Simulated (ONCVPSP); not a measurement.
# Pseudopotential generation for chlorine: ONCV, PBEsol

Aim: build the potential from the settings below, then test how well it stands in for the atom: other configurations, scattering, ghost states and the plane-wave cutoff that it needs.

Method: ONCVPSP 4.0.1, PBEsol, scalar-relativistic.

## Step 1: Starting point

The settings as typed:

| Property | Result |
| --- | --- |
| element | chlorine (Cl, Z = 17) |
| type | optimised norm-conserving Vanderbilt (ONCV) |
| frozen core | [Ne] |
| valence charge | 7 |
| reference configuration | 3s2 3p4.5 (charge +0.5) |
| partial waves | 3s: rc 1.25 bohr, ncon 4, nbas 7, qcut 5.6 1/bohr, 3 projectors, debl 2.6 Ha; 3p: rc 1.35 bohr, ncon 3, nbas 7, qcut 5.1 1/bohr, 3 projectors, debl 1.5 Ha; d scattering state at 0.12 Ha: rc 1.35 bohr, ncon 4, nbas 8, qcut 6.7 1/bohr, 2 projectors, debl 2.4 Ha |
| local potential | polynomial inside 1.05 bohr (lpopt 5, dvloc0 2 Ha) |
| core correction | Teter function, fcfact 4.5, rcfact 1.75 |

An earlier all-electron run gives the scale for the radii.

All-electron outer shells of the reference configuration (PBEsol, scalar-relativistic, ld1.x):

```tsv
shell	level (eV)	outermost node (bohr)	outermost maximum (bohr)
2s	-258.29	0.12	0.36
2p	-197.53	–	0.30
3s	-26.11	0.55	1.27
3p	-13.77	0.53	1.41
```

## Step 2: The generation run

Cl.dat reads:

```
# ATOM AND REFERENCE CONFIGURATION
# atsym  z   nc   nv     iexc    psfile
  Cl 17.00    3    2  -116133      upf
#
#   n    l    f
    1    0    2.00
    2    0    2.00
    2    1    6.00
    3    0    2.00
    3    1    4.50
#
# PSEUDOPOTENTIAL AND OPTIMIZATION
# lmax
    2
#
#   l,   rc,      ep,       ncon, nbas, qcut
    0    1.25    0.00    4    7    5.60
    1    1.35    0.00    3    7    5.10
    2    1.35    0.12    4    8    6.70
#
# LOCAL POTENTIAL
# lloc, lpopt,  rc(5),   dvloc0
    4    5    1.05    2.00
#
# VANDERBILT-KLEINMAN-BYLANDER PROJECTORs
# l, nproj, debl
    0    3    2.60
    1    3    1.50
    2    2    2.40
#
# MODEL CORE CHARGE
# icmod, fcfact, rcfact
    3    4.50    1.75
#
# LOG DERIVATIVE ANALYSIS
# epsh1, epsh2, depsh
   -2.00    5.00    0.02
#
# OUTPUT GRID
# rlmax, drl
    6.00    0.01
#
# TEST CONFIGURATIONS
# ncnf
    4
# nvcnf
#   n    l    f
    2
    3    0    2.00
    3    1    5.00
#
    2
    3    0    2.00
    3    1    4.00
#
    2
    3    0    2.00
    3    1    3.00
#
    2
    3    0    1.00
    3    1    5.00
#
```

Command:

```sh
$ oncvpsp.x < Cl.dat > Cl.out
```

Output in Cl.out (without the consistency checks and plot data):

```text
ONCVPSP  (Optimized Norm-Conservinng Vanderbilt PSeudopotential)
scalar-relativistic version 4.0.1

#   n    l    f        energy (Ha)
    1    0    2.00    -1.0117198E+02
    2    0    2.00    -9.4920487E+00
    2    1    6.00    -7.2592063E+00
    3    0    2.00    -9.5955501E-01
    3    1    4.50    -5.0602848E-01

Reference configufation results
  iterations    24
  all-electron total energy (Ha)   -4.60536328D+02

Begin loop to  construct optimized pseudo wave functions
and semi-local pseudopoentials for all angular momenta

   Wellstate for l =  0  n =  5
     eigenvalue =   1.6404
     asymptotic potential =   2.1404
     half-point radius =  3.6297

   Wellstate for l =  0  n =  5
     eigenvalue =   4.2404
     asymptotic potential =   4.7404
     half-point radius =  2.3885

Calculating optimized projector #   1

 for l=   0

    Fraction of norm inside rc  0.351944
    Optimizing pswf for qcut=   5.61 a_B^-1,  ecut=  15.76 Ha
    Residual kinetic energy error=  1.13D-03 Ha

    Energy error per electron        Cutoff
         Ha          eV             Ha
         0.01000     0.27211       11.52
         0.00100     0.02721       16.24
         0.00010     0.00272       46.26
         0.00001     0.00027       66.51

Calculating optimized projector #   2

 for l=   0

    Fraction of norm inside rc  0.069088
    Optimizing pswf for qcut=   5.61 a_B^-1,  ecut=  15.76 Ha
    Residual kinetic energy error=  1.59D-03 Ha

    Energy error per electron        Cutoff
         Ha          eV             Ha
         0.01000     0.27211       11.13
         0.00100     0.02721       24.71
         0.00010     0.00272       98.31
         0.00001     0.00027      116.24

Calculating optimized projector #   3

 for l=   0

    Fraction of norm inside rc  0.073365
    Optimizing pswf for qcut=   5.61 a_B^-1,  ecut=  15.76 Ha
    Residual kinetic energy error=  6.69D-03 Ha

    Energy error per electron        Cutoff
         Ha          eV             Ha
         0.01000     0.27211       15.10
         0.00100     0.02721       28.05
         0.00010     0.00272      142.62
         0.00001     0.00027      164.79

   Wellstate for l =  1  n =  4
     eigenvalue =   0.9940
     asymptotic potential =   1.4940
     half-point radius =  2.8757

   Wellstate for l =  1  n =  5
     eigenvalue =   2.4940
     asymptotic potential =   2.9940
     half-point radius =  3.1991

Calculating optimized projector #   1

 for l=   1

    Fraction of norm inside rc  0.315173
    Optimizing pswf for qcut=   5.10 a_B^-1,  ecut=  13.01 Ha
    Residual kinetic energy error=  3.79D-04 Ha

    Energy error per electron        Cutoff
         Ha          eV             Ha
         0.01000     0.27211        5.36
         0.00100     0.02721        7.66
         0.00010     0.00272       42.62
         0.00001     0.00027       91.30

Calculating optimized projector #   2

 for l=   1

    Fraction of norm inside rc  0.158158
    Optimizing pswf for qcut=   5.10 a_B^-1,  ecut=  13.01 Ha
    Residual kinetic energy error=  4.11D-04 Ha

    Energy error per electron        Cutoff
         Ha          eV             Ha
         0.01000     0.27211        6.12
         0.00100     0.02721        8.28
         0.00010     0.00272       66.58
         0.00001     0.00027      151.91

Calculating optimized projector #   3

 for l=   1

    Fraction of norm inside rc  0.088934
    Optimizing pswf for qcut=   5.10 a_B^-1,  ecut=  13.01 Ha
    Residual kinetic energy error=  1.03D-03 Ha

    Energy error per electron        Cutoff
         Ha          eV             Ha
         0.01000     0.27211        7.20
         0.00100     0.02721       13.59
         0.00010     0.00272       56.60
         0.00001     0.00027      104.94

   Wellstate for l =  2  n =  3
     eigenvalue =   0.1200
     asymptotic potential =   0.6200
     half-point radius =  4.2130

   Wellstate for l =  2  n =  5
     eigenvalue =   2.5200
     asymptotic potential =   3.0200
     half-point radius =  3.4554

Calculating optimized projector #   1

 for l=   2

    Fraction of norm inside rc  0.166350
    Optimizing pswf for qcut=   6.71 a_B^-1,  ecut=  22.50 Ha
    Residual kinetic energy error=  1.95D-03 Ha

    Energy error per electron        Cutoff
         Ha          eV             Ha
         0.01000     0.27211       16.88
         0.00100     0.02721       26.89
         0.00010     0.00272      114.31
         0.00001     0.00027      134.14

Calculating optimized projector #   2

 for l=   2

    Fraction of norm inside rc  0.118981
    Optimizing pswf for qcut=   6.71 a_B^-1,  ecut=  22.50 Ha
    Residual kinetic energy error=  1.28D-02 Ha

    Energy error per electron        Cutoff
         Ha          eV             Ha
         0.01000     0.27211       23.28
         0.00100     0.02721       41.23
         0.00010     0.00272       85.19
         0.00001     0.00027      135.17

Construct Vanderbilt / Kleinmman-Bylander projectors

B matrix Hermiticity error, ll=   0
   1   2   -1.5628E-04
   1   3   -3.9332E-04
   2   3   -1.1531E-04

  Orthonormal projector coefficients -5.4598E+01  9.3766E+00  1.3861E+00

B matrix Hermiticity error, ll=   1
   1   2    9.7079E-05
   1   3   -1.7339E-04
   2   3    7.5918E-05

  Orthonormal projector coefficients -3.6838E+02  3.2307E+00  6.1653E-01

B matrix Hermiticity error, ll=   2
   1   2   -7.9257E-05

  Orthonormal projector coefficients -7.2498E+00 -2.5109E+00

Model core correction analysis
  based on d2Exc/dn_idn_j

d2excae - all-electron derivatives

   -3.658102D-02   -3.121797D-02
   -3.121887D-02   -2.922458D-02

d2excps - pseudofunction derivatives with no core correction

   -3.924535D-02   -3.328531D-02
   -3.328643D-02   -3.071641D-02

rms 2nd derivative error    2.113815E-03

rmatch, rhocmatch    0.8246    3.1038

Teter function model core charge with specified parameters

d2excps - pseudofunction derivatives with core correction

   -3.120873D-02   -2.753233D-02
   -2.753245D-02   -2.661737D-02

rms 2nd derivative error    3.963355E-03

Pseudoatom total energy  -14.880089

Diagnostic tests using Vanderbilt-Kleinman-Bylander pseudopotentials
  1 or more projectors used as specified by nproj input data

   l    rcore       rmatch      e in        delta e   norm test  slope test

   0   1.2534953   1.2915542  -0.9595550  -0.0000081   1.0000513   1.0002983
   0   1.2534953   1.2915542   1.6404450   0.0000093   1.0002533   1.0002533
   0   1.2534953   1.2915542   4.2404450   0.0000085   1.0003668   1.0003668

   1   1.3548664   1.3960031  -0.5060285   0.0000361   1.0000310   0.9964831
   1   1.3548664   1.3960031   0.9939715   0.0002067   1.0002049   1.0002049
   1   1.3548664   1.3960031   2.4939715   0.0000332   1.0003064   1.0003064

   2   1.3548664   1.3960031   0.1200000   0.0000133   1.0000693   1.0000693
   2   1.3548664   1.3960031   2.5200000  -0.0000004   1.0001997   1.0001997

 Testing for bound ghosts
   n   l    E NL Schr. Eq   E Basis Diag.   E Cutoff

       0                       -7.736673    165.81  WARNING - GHOST(-)
   1   0       -0.959563       -0.949793    165.81

       1                     -261.235742    163.89  WARNING - GHOST(-)
   2   1       -0.505992       -0.487930    163.89

 Testing for highly-localized positive-energy ghosts
       l    <radius>/rc     E Basis Diag.   E Cutoff

       0        0.464513       65.324687    165.81  WARNING - GHOST(+)

       1        0.591042       42.224695    163.89  WARNING - GHOST(+)

       1        0.664517       72.032220    163.89  WARNING - GHOST(+)

Test configuration 0

   n   l     f        eae           eps        diff
   1   0  2.0000 -101.17198168
   2   0  2.0000   -9.49204870
   2   1  6.0000   -7.25920632
   3   0  2.0000   -0.95955501   -0.95956315   -8.14D-06
   3   1  4.5000   -0.50602848   -0.50599234    3.61D-05

    Total energies and differences
      AE_ref= -4.60536328D+02  AE_tst= -4.60536328D+02  dif=  0.00D+00
      PS_ref= -1.48800886D+01  PS_tst= -1.48800886D+01  dif=  3.55D-15
      PSP excitation error= -3.55D-15

Test configuration 1

   n   l     f        eae           eps        diff
   1   0  2.0000 -100.94387123
   2   0  2.0000   -9.26784896
   2   1  6.0000   -7.03455371
   3   0  2.0000   -0.75771173   -0.75771019    1.54D-06
   3   1  5.0000   -0.31463270   -0.31464639   -1.37D-05

    Total energies and differences
      AE_ref= -4.60536328D+02  AE_tst= -4.60740811D+02  dif= -2.04D-01
      PS_ref= -1.48800886D+01  PS_tst= -1.50845854D+01  dif= -2.04D-01
      PSP excitation error=  1.35D-05

Test configuration 2

   n   l     f        eae           eps        diff
   1   0  2.0000 -101.42459736
   2   0  2.0000   -9.73857525
   2   1  6.0000   -7.50641650
   3   0  2.0000   -1.17629622   -1.17634774   -5.15D-05
   3   1  4.0000   -0.71222314   -0.71213930    8.38D-05

    Total energies and differences
      AE_ref= -4.60536328D+02  AE_tst= -4.60232365D+02  dif=  3.04D-01
      PS_ref= -1.48800886D+01  PS_tst= -1.45761314D+01  dif=  3.04D-01
      PSP excitation error=  5.22D-06

Test configuration 3

   n   l     f        eae           eps        diff
   1   0  2.0000 -101.99702832
   2   0  2.0000  -10.29145545
   2   1  6.0000   -8.06143662
   3   0  2.0000   -1.64725619   -1.64767120   -4.15D-04
   3   1  3.0000   -1.16248711   -1.16247069    1.64D-05

    Total energies and differences
      AE_ref= -4.60536328D+02  AE_tst= -4.59299011D+02  dif=  1.24D+00
      PS_ref= -1.48800886D+01  PS_tst= -1.36427857D+01  dif=  1.24D+00
      PSP excitation error=  1.36D-05

Test configuration 4

   n   l     f        eae           eps        diff
   1   0  2.0000 -101.47233771
   2   0  2.0000   -9.78658353
   2   1  6.0000   -7.55361550
   3   0  1.0000   -1.19980923   -1.20014375   -3.35D-04
   3   1  5.0000   -0.73274168   -0.73287636   -1.35D-04

    Total energies and differences
      AE_ref= -4.60536328D+02  AE_tst= -4.59766787D+02  dif=  7.70D-01
      PS_ref= -1.48800886D+01  PS_tst= -1.41103764D+01  dif=  7.70D-01
      PSP excitation error= -1.71D-04
```

Run time: 4.4 s. Hardware: 1 thread of AMD EPYC 9R14, shared host.

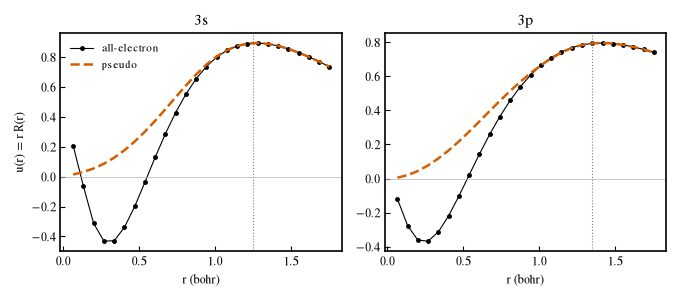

Bound waves of the atom and their pseudo partners (3s, 3p), with the matching radii dotted. The curves join 26 sampled radii.

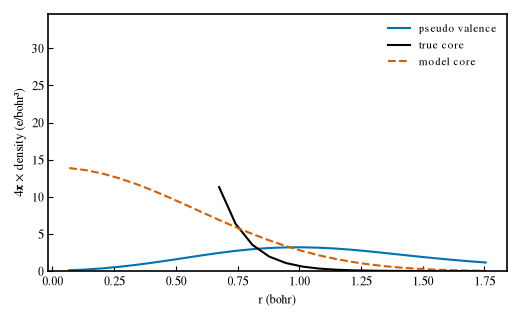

Valence density, true core and model core. The true core is left out near the nucleus, where the program caps it.

## Step 3: The configuration tests of the same run

Excitation and ionisation energies from 3s2 3p4.5, with the error of the potential.

```csv
valence configuration,charge,ΔE all-electron (eV),error AE − PS (meV)
3s2 3p5,0,-5.564,+0.4
3s2 3p4,+1,8.271,+0.1
3s2 3p3,+2,33.669,+0.4
3s1 3p5,+1,20.940,-4.7
```

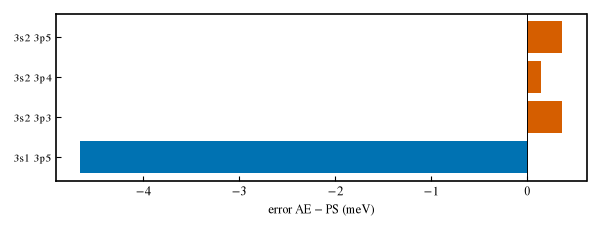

Error of the potential in each test configuration.

## Step 4: Does it scatter like the atom?

Taken from the files of the generation run. The phase is arctan(r·R′/R) of the radial function R, unwrapped, with energies in Ha. A pole is an energy at which the radial function vanishes at the test radius. The pseudo phase is shifted by a multiple of π to meet the all-electron one at the reference energy. Levels narrower than the energy grid can be missing from the poles. The last column is the largest difference on the grid between −0.5 and +0.5 Ha.

| channel | radius (bohr) | reference (Ha) | poles AE | poles PS | window around the reference with phases within 0.05 rad (Ha) | largest difference near zero (rad) |
| --- | --- | --- | --- | --- | --- | --- |
| s | 1.27 | -0.96 | 3.67 | 3.67 | the whole range | 0.000 |
| p | 1.37 | -0.51 | 2.99 | 2.99 | the whole range | 0.000 |
| d | 1.37 | 0.12 | 3.02 | 3.02 | the whole range | 0.000 |

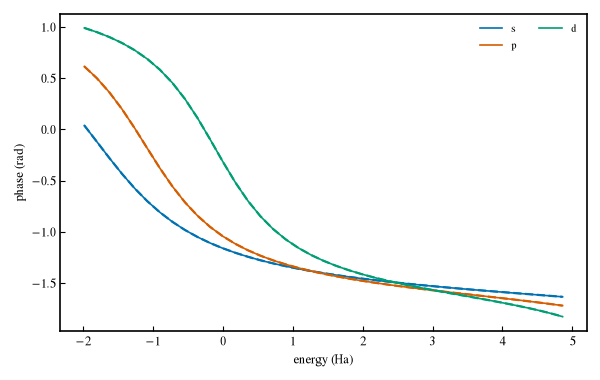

Phases by channel: all-electron solid, pseudo dashed.

## Step 5: Convergence and ghost test

Read off the output, the cutoffs (Ha) at which the residual kinetic energy of the hardest occupied pseudo-wave falls to 1 and 0.1 mHa per electron: 16 Ha and 46 Ha.

The program's own ghost test: GHOST(-) flagged for s at -210.5 eV, p at -7108.6 eV; GHOST(+) flagged for s at 1777.6 eV, p at 1149.0 eV, p at 1960.1 eV.

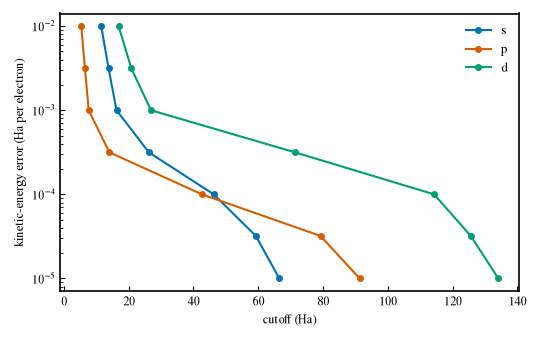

Convergence profile of the first projector's wave in each channel.

## Step 6: Results

| quantity | value |
| --- | --- |
| cutoffs for 1 and 0.1 mHa per electron, occupied waves | 16 Ha and 46 Ha |
| bound ghosts | s at -210.53 eV, p at -7108.59 eV |
| GHOST(+) flags | s at 1778 eV, p at 1149 eV, p at 1960 eV |
| largest test error (AE − PS) | -4.7 meV, for 3s1 3p5 |
| largest phase difference near zero energy, channels read | 0.000 rad |
| rms error of d²Exc/dn², without and with the model core | 2.11 and 3.96 mHa |

In words: It has a bound ghost (s, p), a state that the atom doesn't have, and that rules the file out. By total energies transferability is very good: the largest error is 4.7 meV on 20.9 eV, for 3s1 3p5. Atomic tests can pass in spite of a ghost, since they solve only for the levels asked. It counts as soft on the atom at that tolerance, with 16 Ha needed at the looser tolerance. The tighter tolerance needs 46 Ha, and converged work needs a cutoff nearer that. At the looser tolerance the 3s wave is the slowest; 3p needs 8 Ha. That counts occupied waves only; other projectors can need more. Near zero energy the phases of the channels with partial waves agree within 0.001 rad. The program also flags highly localised states, GHOST(+) (s, p).
